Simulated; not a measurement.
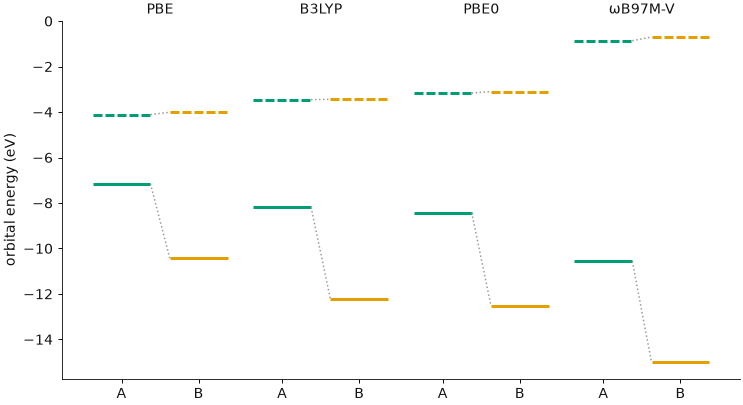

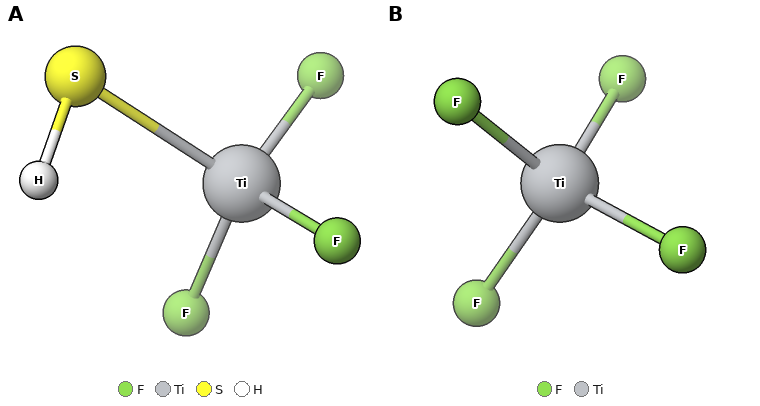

One change: A, TiHSF₃ (SMILES [F][Ti]([F])([F])[SH]), becomes B, TiF₄ (SMILES [F][Ti]([F])([F])[F]). SH on Ti is replaced by F. HOMO (solid) and LUMO (dashed) computed in def2-TZVPP at PBE0-D4/def2-TZVP geometries, both minima by their frequencies, gas phase.

Question: What does the change do to HOMO and LUMO?

Answer: PBE: the HOMO falls by 3.27 eV, the LUMO rises by 0.10 eV, and the separation goes from 3.04 to 6.42 eV. B3LYP: the HOMO falls by 4.03 eV, the LUMO hardly moves, and the separation goes from 4.73 to 8.78 eV. PBE0: the HOMO falls by 4.09 eV, the LUMO rises by 0.07 eV, and the separation goes from 5.25 to 9.42 eV. ωB97M-V: the HOMO falls by 4.45 eV, the LUMO rises by 0.17 eV, and the separation goes from 9.70 to 14.32 eV.

Question: Do the functionals agree on the effect?

Answer: They agree on the direction for both levels; the HOMO shift lies between −4.45 and −3.27 eV and the LUMO shift between 0.01 and 0.17 eV, while the separations themselves differ by up to 7.9 eV between functionals.
